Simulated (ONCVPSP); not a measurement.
Pseudopotential generation, with input and output: Os

System: osmium (Os, Z = 76), core [Kr] 4d10 4f14 5s2, reference valence 5p6 5d6 6s2, valence charge 14.
Method: ONCV potential, LDA (Perdew-Wang 92), scalar-relativistic, made with ONCVPSP 4.0.1.

## Output (extracts)
```
ONCVPSP  (Optimized Norm-Conservinng Vanderbilt PSeudopotential)
scalar-relativistic version 4.0.1

#   n    l    f        energy (Ha)
    1    0    2.00    -2.7128288E+03
    2    0    2.00    -4.7250989E+02
    2    1    6.00    -4.1157040E+02
    3    0    2.00    -1.0994365E+02
    3    1    6.00    -9.2054561E+01
    3    2   10.00    -7.2043577E+01
    4    0    2.00    -2.3176910E+01
    4    1    6.00    -1.7307624E+01
    4    2   10.00    -1.0022327E+01
    4    3   14.00    -1.9218142E+00
    5    0    2.00    -3.3749736E+00
    5    1    6.00    -1.8762239E+00
    5    2    6.00    -2.3746054E-01
    6    0    2.00    -2.3442202E-01

Reference configufation results
  iterations    27
  all-electron total energy (Ha)   -1.72440166D+04

Begin loop to  construct optimized pseudo wave functions
and semi-local pseudopoentials for all angular momenta

   Wellstate for l =  0  n =  8
     eigenvalue =   1.8656
     asymptotic potential =   2.3656
     half-point radius =  4.5497

Calculating optimized projector #   1

 for l=   0

    Fraction of norm inside rc  0.436732
    Optimizing pswf for qcut=   1.91 a_B^-1,  ecut=   1.82 Ha
    Residual kinetic energy error=  1.20D-02 Ha

    Energy error per electron        Cutoff
         Ha          eV             Ha
         0.01000     0.27211        1.95
         0.00100     0.02721       19.14
         0.00010     0.00272       32.94
         0.00001     0.00027       41.33

Calculating optimized projector #   2

 for l=   0

    Fraction of norm inside rc  0.160988
    Optimizing pswf for qcut=   1.91 a_B^-1,  ecut=   1.82 Ha
    Residual kinetic energy error=  2.08D-01 Ha

    Energy error per electron        Cutoff
         Ha          eV             Ha
         0.01000     0.27211        7.50
         0.00100     0.02721       32.67
         0.00010     0.00272       41.86
         0.00001     0.00027       46.91

Calculating optimized projector #   1

 for l=   1

    Fraction of norm inside rc  0.939168
    Optimizing pswf for qcut=   9.09 a_B^-1,  ecut=  41.33 Ha
    Residual kinetic energy error=  5.33D-09 Ha

    Energy error per electron        Cutoff
         Ha          eV             Ha
         0.01000     0.27211        9.82
         0.00100     0.02721       18.45
         0.00010     0.00272       25.79
         0.00001     0.00027       30.61

   Wellstate for l =  2  n =  7
     eigenvalue =   1.9625
     asymptotic potential =   2.4625
     half-point radius =  4.0557

Calculating optimized projector #   1

 for l=   2

    Fraction of norm inside rc  0.829921
    Optimizing pswf for qcut=   5.50 a_B^-1,  ecut=  15.15 Ha
    Residual kinetic energy error=  6.81D-06 Ha

    Energy error per electron        Cutoff
         Ha          eV             Ha
         0.01000     0.27211        9.38
         0.00100     0.02721       11.56
         0.00010     0.00272       13.32
         0.00001     0.00027       14.88

Calculating optimized projector #   2

 for l=   2

    Fraction of norm inside rc  0.271069
    Optimizing pswf for qcut=   5.50 a_B^-1,  ecut=  15.15 Ha
    Residual kinetic energy error=  1.05D-04 Ha

    Energy error per electron        Cutoff
         Ha          eV             Ha
         0.01000     0.27211       11.04
         0.00100     0.02721       13.32
         0.00010     0.00272       15.34
         0.00001     0.00027       45.47

   Wellstate for l =  3  n =  5
     eigenvalue =   0.1100
     asymptotic potential =   0.6100
     half-point radius = 23.7323

   Wellstate for l =  3  n =  6
     eigenvalue =   1.2100
     asymptotic potential =   1.7100
     half-point radius =  5.0982

Calculating optimized projector #   1

 for l=   3

    Fraction of norm inside rc  0.000220
    Optimizing pswf for qcut=   4.40 a_B^-1,  ecut=   9.68 Ha
    Residual kinetic energy error=  2.16D-06 Ha

    Energy error per electron        Cutoff
         Ha          eV             Ha
         0.01000     0.27211        0.24
         0.00100     0.02721        0.52
         0.00010     0.00272        2.07
         0.00001     0.00027        6.27

Calculating optimized projector #   2

 for l=   3

    Fraction of norm inside rc  0.235281
    Optimizing pswf for qcut=   4.40 a_B^-1,  ecut=   9.68 Ha
    Residual kinetic energy error=  1.59D-02 Ha

    Energy error per electron        Cutoff
         Ha          eV             Ha
         0.01000     0.27211       11.05
         0.00100     0.02721       18.50
         0.00010     0.00272       56.19
         0.00001     0.00027       66.87

Construct Vanderbilt / Kleinmman-Bylander projectors

B matrix Hermiticity error, ll=   0
   1   2   -1.2717E-04

  Orthonormal projector coefficients  6.7023E+00  1.7163E+00

B matrix Hermiticity error, ll=   2
   1   2   -2.1433E-04

  Orthonormal projector coefficients  1.3481E+00 -7.1305E-01

B matrix Hermiticity error, ll=   3
   1   2    1.3153E-06

  Orthonormal projector coefficients -1.8929E+02  5.1643E-01

Model core correction analysis
  based on d2Exc/dn_idn_j

d2excae - all-electron derivatives

   -2.301133D-02   -1.459734D-02   -3.018344D-03
   -1.459737D-02   -1.651811D-02   -1.083437D-02
   -3.018274D-03   -1.083315D-02   -2.132688D-02

d2excps - pseudofunction derivatives with no core correction

   -3.822391D-02   -1.845122D-02   -4.481325D-03
   -1.845159D-02   -1.967685D-02   -1.186359D-02
   -4.481382D-03   -1.186244D-02   -2.098172D-02

rms 2nd derivative error    5.554041E-03

rmatch, rhocmatch    0.9848    8.8488

Teter function model core charge with specified parameters

d2excps - pseudofunction derivatives with core correction

   -2.178497D-02   -1.213182D-02   -3.209031D-03
   -1.213180D-02   -1.516603D-02   -1.074236D-02
   -3.208972D-03   -1.074114D-02   -2.056694D-02

rms 2nd derivative error    1.339862E-03

Pseudoatom total energy  -65.323933

Diagnostic tests using Vanderbilt-Kleinman-Bylander pseudopotentials
  1 or more projectors used as specified by nproj input data

   l    rcore       rmatch      e in        delta e   norm test  slope test

   0   2.6582683   2.7389790  -0.2344220  -0.0000007   1.0000136   1.0000216
   0   2.6582683   2.7389790   1.8655780   0.0000186   1.0001188   1.0001188

   1   1.8566069   1.9129775  -1.8762239  -0.0000003   0.9999992   0.9999987

   2   2.5039116   2.5799358  -0.2374605  -0.0000209   1.0000338   0.9999925
   2   2.5039116   2.5799358   1.9625395  -0.0000501   1.0000226   1.0000226

   3   2.2083169   2.2753662   0.1100000   0.0000082   1.0000668   1.0000668
   3   2.2083169   2.2753662   1.2100000   0.0000139   1.0000848   1.0000848

 Testing for bound ghosts
   n   l    E NL Schr. Eq   E Basis Diag.   E Cutoff

   1   0       -0.234423       -0.233399     49.16

   3   2       -0.237481       -0.237310     55.06

       3                     -162.666388     78.80  WARNING - GHOST(-)

 Testing for highly-localized positive-energy ghosts
       l    <radius>/rc     E Basis Diag.   E Cutoff

       0        0.291430        0.888768     49.16  WARNING - GHOST(+)

       3        0.354360       21.075224     78.80  WARNING - GHOST(+)

Test configuration 0

   n   l     f        eae           eps        diff
   1   0  2.0000-2712.82878198
   2   0  2.0000 -472.50988726
   2   1  6.0000 -411.57039579
   3   0  2.0000 -109.94364875
   3   1  6.0000  -92.05456126
   3   2 10.0000  -72.04357728
   4   0  2.0000  -23.17690974
   4   1  6.0000  -17.30762397
   4   2 10.0000  -10.02232734
   4   3 14.0000   -1.92181420
   5   0  2.0000   -3.37497359
   5   1  6.0000   -1.87622392   -1.87622418   -2.59D-07
   5   2  6.0000   -0.23746054   -0.23748149   -2.09D-05
   6   0  2.0000   -0.23442202   -0.23442274   -7.20D-07

    Total energies and differences
      AE_ref= -1.72440166D+04  AE_tst= -1.72440166D+04  dif=  0.00D+00
      PS_ref= -6.53239326D+01  PS_tst= -6.53239326D+01  dif=  0.00D+00
      PSP excitation error=  0.00D+00

Test configuration 1

   n   l     f        eae           eps        diff
   1   0  2.0000-2713.12850269
   2   0  2.0000 -472.80742472
   2   1  6.0000 -411.86800208
   3   0  2.0000 -110.24155957
   3   1  6.0000  -92.35247278
   3   2 10.0000  -72.34130624
   4   0  2.0000  -23.47499715
   4   1  6.0000  -17.60569428
   4   2 10.0000  -10.32031533
   4   3 14.0000   -2.21979924
   5   0  2.0000   -3.67327434
   5   1  6.0000   -2.17515328   -2.17576204   -6.09D-04
   5   2  6.0000   -0.52925839   -0.53026675   -1.01D-03
   6   0  1.0000   -0.49491513   -0.49521626   -3.01D-04

    Total energies and differences
      AE_ref= -1.72440166D+04  AE_tst= -1.72436544D+04  dif=  3.62D-01
      PS_ref= -6.53239326D+01  PS_tst= -6.49615232D+01  dif=  3.62D-01
      PSP excitation error= -2.19D-04

Test configuration 2

   n   l     f        eae           eps        diff
   1   0  2.0000-2713.46823949
   2   0  2.0000 -473.14418471
   2   1  6.0000 -412.20486468
   3   0  2.0000 -110.57849465
   3   1  6.0000  -92.68940984
   3   2 10.0000  -72.67804517
   4   0  2.0000  -23.81202933
   4   1  6.0000  -17.94269412
   4   2 10.0000  -10.65718904
   4   3 14.0000   -2.55653348
   5   0  2.0000   -4.00949116
   5   1  6.0000   -2.51123760   -2.51376207   -2.52D-03
   5   2  6.0000   -0.85362412   -0.85692083   -3.30D-03

    Total energies and differences
      AE_ref= -1.72440166D+04  AE_tst= -1.72430195D+04  dif=  9.97D-01
      PS_ref= -6.53239326D+01  PS_tst= -6.43255721D+01  dif=  9.98D-01
      PSP excitation error= -1.29D-03

Test configuration 3

   n   l     f        eae           eps        diff
   1   0  2.0000-2713.97572430
   2   0  2.0000 -473.65345775
   2   1  6.0000 -412.71413070
   3   0  2.0000 -111.08503463
   3   1  6.0000  -93.19595587
   3   2 10.0000  -73.18511141
   4   0  2.0000  -24.31758603
   4   1  6.0000  -18.44822490
   4   2 10.0000  -11.16270542
   4   3 14.0000   -3.06097838
   5   0  2.0000   -4.50592723
   5   1  6.0000   -2.99804571   -3.00107094   -3.03D-03
   5   2  5.0000   -1.29723281   -1.30030157   -3.07D-03

    Total energies and differences
      AE_ref= -1.72440166D+04  AE_tst= -1.72419480D+04  dif=  2.07D+00
      PS_ref= -6.53239326D+01  PS_tst= -6.32505784D+01  dif=  2.07D+00
      PSP excitation error= -4.80D-03

Test configuration 4

   n   l     f        eae           eps        diff
   1   0  2.0000-2712.78417804
   2   0  2.0000 -472.46326344
   2   1  6.0000 -411.52383949
   3   0  2.0000 -109.89763406
   3   1  6.0000  -92.00854728
   3   2 10.0000  -71.99735271
   4   0  2.0000  -23.13104596
   4   1  6.0000  -17.26173399
   4   2 10.0000   -9.97635583
   4   3 14.0000   -1.87599150
   5   0  2.0000   -3.33064703
   5   1  6.0000   -1.83463366   -1.83516948   -5.36D-04
   5   2  6.5000   -0.20814041   -0.20887848   -7.38D-04
   6   0  1.5000   -0.22143990   -0.22109438    3.46D-04

    Total energies and differences
      AE_ref= -1.72440166D+04  AE_tst= -1.72440140D+04  dif=  2.56D-03
      PS_ref= -6.53239326D+01  PS_tst= -6.53215974D+01  dif=  2.34D-03
      PSP excitation error=  2.23D-04
```

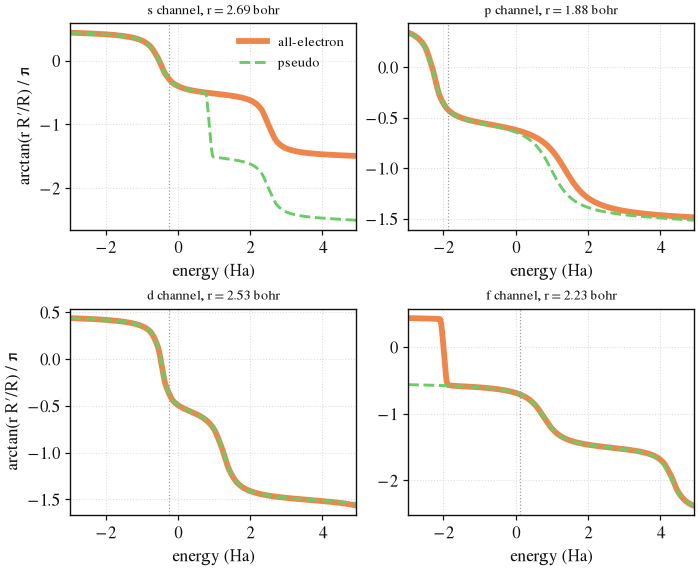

**Figure 1.** Unwrapped phase arctan(r R′/R) in units of π against energy, all-electron (solid) and pseudo (dashed); the pseudo phase is matched to the all-electron one at the reference energy. Here R(r) is the radial function. A near-vertical step is a level narrower than the spacing of the points behind the curves. The dotted line marks the reference energy of the channel.

- Ghost states: Going away from the reference energies, the phases part by more than π/2 in: s at about 0.9 Ha (above its reference energy, pseudo phase lower, at the flagged ghost); f at about -2.0 Ha (below its reference energy, pseudo phase lower, at the 4f core level, which only the all-electron atom has). Such a step is either a state that only one of the two atoms has or an ordinary level shifted in energy. The separate test gives: GHOST(-) flagged for f at -4426.4 eV; GHOST(+) flagged for s at 24.2 eV (flags above 300 eV left out). The bound ghosts lie below the range of the plot.
- Range over which the phases agree within 0.05 rad: s: up to about 0.8 Ha; p: up to about -0.2 Ha; d: up to about 4.7 Ha; f: between about -1.9 and 3.9 Ha.

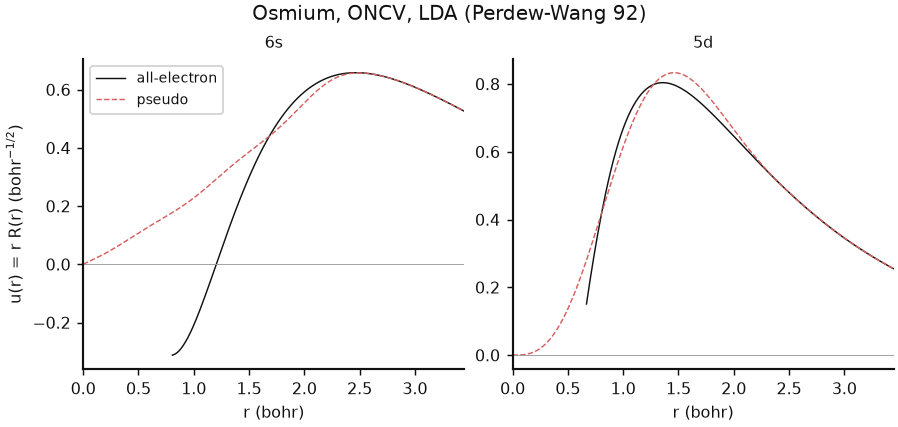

**Figure 2.** All-electron valence functions (solid) with their pseudo partners (dashed). The innermost oscillations of some all-electron curves aren't drawn. Reference configuration 5p6 5d6 6s2.

- Matching radii: 6s at 2.65 bohr; 5d at 2.50 bohr. The curves merge smoothly, so the plot gives these only roughly.
- Nodes of the pseudo-waves: 6s has no node; 5d has no node.
- Cutoffs needed: 19 Ha (loose) and 33 Ha (tight), as the cutoffs at which the residual kinetic energy of the hardest occupied pseudo-wave falls to 1 and 0.1 mHa per electron. The potential isn't sound: its ghost test gives GHOST(-) flagged for f at -4426.4 eV; GHOST(+) flagged for s at 24.2 eV (flags above 300 eV left out).

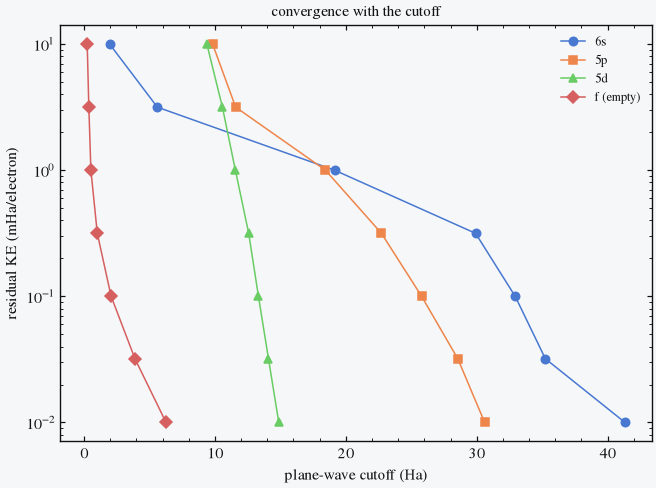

**Figure 3.** Residual kinetic energy of the pseudo-waves (the first of each channel, and further valence shells) beyond the plane-wave cutoff, as the generator prints it.

- Cutoffs for 1 mHa per electron: 6s: 19 Ha; 5p: 18 Ha; 5d: 12 Ha; f (empty): 0.5 Ha.
- Cutoffs for the occupied states: 19 Ha for 1 mHa and 33 Ha for 0.1 mHa per electron. The first is set by 6s.

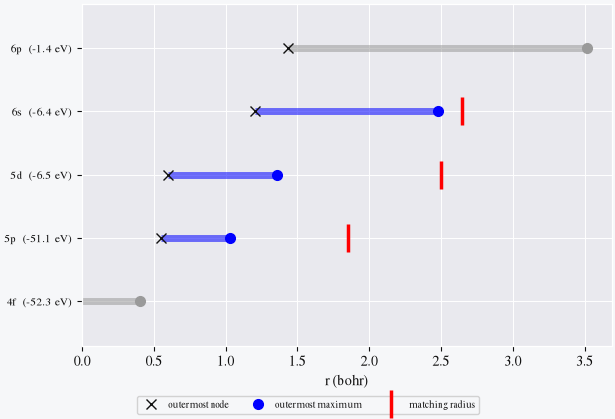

**Figure 4.** Outer shells of the all-electron reference atom: each bar runs from the outermost node (or the nucleus) to the outermost maximum of u(r); the tick is the radius chosen for the pseudo-wave. Shells without a tick have no pseudo-wave of their own. Levels, nodes and maxima are from ld1.x, scalar-relativistic.

- Radii against the shells: 5p: 1.85 bohr, outside the maximum; 5d: 2.50 bohr, outside the maximum; 6s: 2.65 bohr, outside the maximum.

## The input
```
# ATOM AND REFERENCE CONFIGURATION
# atsym  z   nc   nv     iexc    psfile
  Os 76.00   11    3  -001012      upf
#
#   n    l    f
    1    0    2.00
    2    0    2.00
    2    1    6.00
    3    0    2.00
    3    1    6.00
    3    2   10.00
    4    0    2.00
    4    1    6.00
    4    2   10.00
    4    3   14.00
    5    0    2.00
    5    1    6.00
    5    2    6.00
    6    0    2.00
#
# PSEUDOPOTENTIAL AND OPTIMIZATION
# lmax
    3
#
#   l,   rc,      ep,       ncon, nbas, qcut
    0    2.65    0.00    4    9    1.90
    1    1.85    0.00    4    9    9.10
    2    2.50    0.00    3    8    5.50
    3    2.20    0.11    5    8    4.40
#
# LOCAL POTENTIAL
# lloc, lpopt,  rc(5),   dvloc0
    1    5    1.85    0.00
#
# VANDERBILT-KLEINMAN-BYLANDER PROJECTORs
# l, nproj, debl
    0    2    2.10
    1    0    3.90
    2    2    2.20
    3    2    1.10
#
# MODEL CORE CHARGE
# icmod, fcfact, rcfact
    3    3.50    1.75
#
# LOG DERIVATIVE ANALYSIS
# epsh1, epsh2, depsh
   -3.00    5.00    0.02
#
# OUTPUT GRID
# rlmax, drl
    6.00    0.01
#
# TEST CONFIGURATIONS
# ncnf
    4
# nvcnf
#   n    l    f
    3
    5    1    6.00
    5    2    6.00
    6    0    1.00
#
    3
    5    1    6.00
    5    2    6.00
    6    0    0.00
#
    3
    5    1    6.00
    5    2    5.00
    6    0    0.00
#
    3
    5    1    6.00
    5    2    6.50
    6    0    1.50
#
```

Run as:
```bash
oncvpsp.x < Os.dat > Os.out
```

## Key numbers

- outcome: generated, with a ghost state
- cutoffs needed: 19 Ha and 33 Ha (the cutoffs at which the residual kinetic energy of the hardest occupied pseudo-wave falls to 1 and 0.1 mHa per electron)
- ghost test: GHOST(-) flagged for f at -4426.4 eV; GHOST(+) flagged for s at 24.2 eV (flags above 300 eV left out)
- largest excitation error: -131 meV (all-electron minus pseudo) for 5p6 5d5 6s0, out of 4 test configurations
- rms error of d²Exc/dni dnj: 5.55 mHa without and 1.34 mHa with the model core
- clearest signs, in the scattering phases, of states that the all-electron atom lacks: s near 0.9 Ha
- range over which the phases arctan(r R′/R) at the test radius agree within 0.05 rad (a looser test near the poles than one of phase shifts): s: up to about 0.8 Ha; p: up to about -0.2 Ha; d: up to about 4.7 Ha; f: between about -1.9 and 3.9 Ha
- hardware: 1 CPU thread, shared host
- wall time: 5.4 s

## Notes

The potential has a bound ghost state, so it can't be used as it stands.
